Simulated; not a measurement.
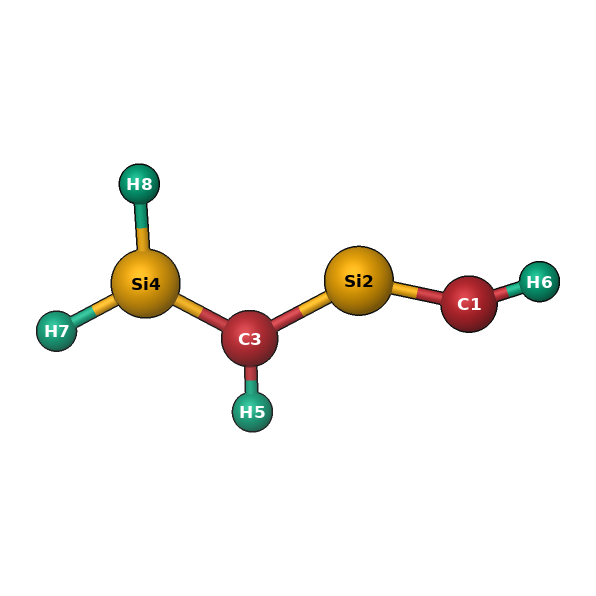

Numbered structure. The computed structure is the end point of a PBE0-D4/def2-TZVP optimisation. No frequency run is at hand to confirm it as a minimum.

Q: How are the neighbours of atom 3 arranged?

A: C3 has 3 neighbours (Si2 at 1.81, Si4 at 1.71, H5 at 1.09 Å); the arrangement is trigonal planar.

Q: What is the geometry at Si4?

A: Si4 has 3 neighbours (C3 at 1.71, H7 at 1.48, H8 at 1.48 Å); the arrangement is trigonal planar.

Q: What is the geometry at C1?

A: C1 has 2 neighbours (Si2 at 1.63, H6 at 1.08 Å); the arrangement is bent.

Q: What is the geometry at Si2?

A: Si2 has 2 neighbours (C1 at 1.63, C3 at 1.81 Å); the arrangement is bent.

Q: What is the dihedral angle C1–Si2–C3–Si4?

A: 180° in size, that is anti.

Timing: the PBE0-D4/def2-TZVP run behind this (8 atoms in its input) needed 31 s of wall time on 2 threads of Arm Neoverse V2. The host was shared, and the program was a development build.
